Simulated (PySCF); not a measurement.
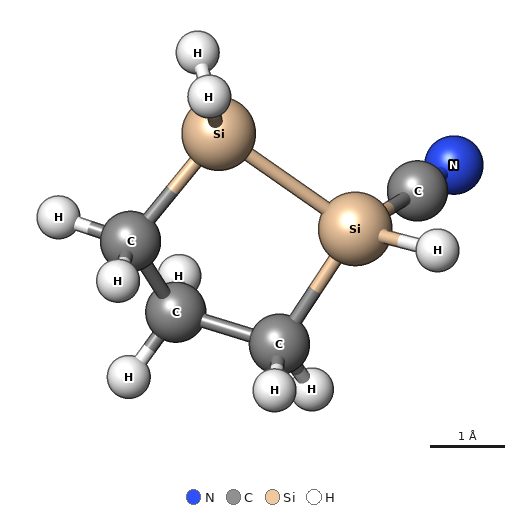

The input geometry (ball-and-stick view, seen at a tilt).

## Run report: C4H9NSi2, excited-state calculation

C4H9NSi2, computed with TDDFT OLYP/LANL2DZ, vertical, gas phase, core orbitals frozen in the response (PySCF 2.14.0).

Some settings of this run were made unusual or wrong on purpose. The geometry comes from this level: GFN2-xTB.

Input file:
```
{"job": {"kind": "uv", "xc": "OLYP", "basis": "LANL2DZ", "nstates": 3, "ntriplets": 5, "tda": false, "grid": 0, "scf": {"max_cycle": 76}}, "charge": 0, "multiplicity": 1}
N      3.439227     0.768327    -1.367801
C      2.622565     0.656760    -0.570608
Si     1.253266     0.518658     0.694583
C      0.475973    -1.222748     0.492541
C     -0.682241    -1.127807    -0.504165
C     -1.652349    -0.001869    -0.137116
Si    -0.680005     1.636055     0.067264
H      1.954780     0.664702     1.976596
H      1.190575    -1.974897     0.157679
H      0.091401    -1.562071     1.457029
H     -0.280265    -0.943993    -1.504993
H     -1.216577    -2.082195    -0.541430
H     -2.434233     0.068495    -0.893238
H     -2.150664    -0.255348     0.801507
H     -0.618320     2.366647    -1.202721
H     -1.320730     2.500229     1.063461
```

The first line tells a small driver script what to run in PySCF; the rest is the geometry in Å.

Machine: 1 CPU thread, shared host.

Run as:
```bash
OMP_NUM_THREADS=1 python <driver script> task.json out
```

What the program printed:
```
final grid: 14240 points
cycle   1  E = -219.8344464536  dE = -1.973e+00  |g| = 1.028e+00  |ddm| = 4.607e+00
cycle   2  E = -217.0711907746  dE =  2.763e+00  |g| = 2.948e+00  |ddm| = 9.173e+00
cycle   3  E = -220.0688442580  dE = -2.998e+00  |g| = 7.787e-01  |ddm| = 8.341e+00
cycle   4  E = -220.2114316326  dE = -1.426e-01  |g| = 3.012e-01  |ddm| = 9.824e-01
cycle   5  E = -220.2300229483  dE = -1.859e-02  |g| = 7.550e-02  |ddm| = 3.770e-01
cycle   6  E = -220.2323225723  dE = -2.300e-03  |g| = 2.107e-02  |ddm| = 1.623e-01
cycle   7  E = -220.2324318872  dE = -1.093e-04  |g| = 4.967e-03  |ddm| = 2.852e-02
cycle   8  E = -220.2324398135  dE = -7.926e-06  |g| = 1.752e-03  |ddm| = 1.020e-02
cycle   9  E = -220.2324406693  dE = -8.558e-07  |g| = 2.695e-04  |ddm| = 2.643e-03
cycle  10  E = -220.2324407009  dE = -3.153e-08  |g| = 4.920e-05  |ddm| = 7.938e-04
cycle  11  E = -220.2324407016  dE = -7.350e-10  |g| = 2.169e-05  |ddm| = 1.184e-04
converged SCF energy = -220.2324407016

Static polarisability (au): isotropic 88.122, principal 75.394 85.817 103.156

Singlet excitations
state   eV       nm        f      main configurations
  1   6.3778    194.4   0.07627   H->L 0.59, H->L+1 0.34
  2   6.5260    190.0   0.08941   H->L+1 0.56, H->L 0.29
  3   6.8804    180.2   0.02318   H->L+2 0.65, H-1->L 0.19

Triplet excitations (Tamm-Dancoff, eV): 5.6861 6.1152 6.3789 6.4604 6.5390
```

What the run reported:

```csv
quantity,value
outcome,converged
total energy,−220.232441 hartree
HOMO,−6.90 eV
LUMO,−0.87 eV
dipole moment,4.55 D
mean polarisability,88.12 a.u.
lowest singlet excitation,6.38 eV
wall time,10 s
peak memory,0.41 GiB
```

Diagnosis:

Some settings of this run were drawn to be unusual or wrong; see grid = 0. It converged; results that depend on the unusual settings are not reference values.

Hardware: one thread of Arm Neoverse V1. The machine was shared with other jobs.
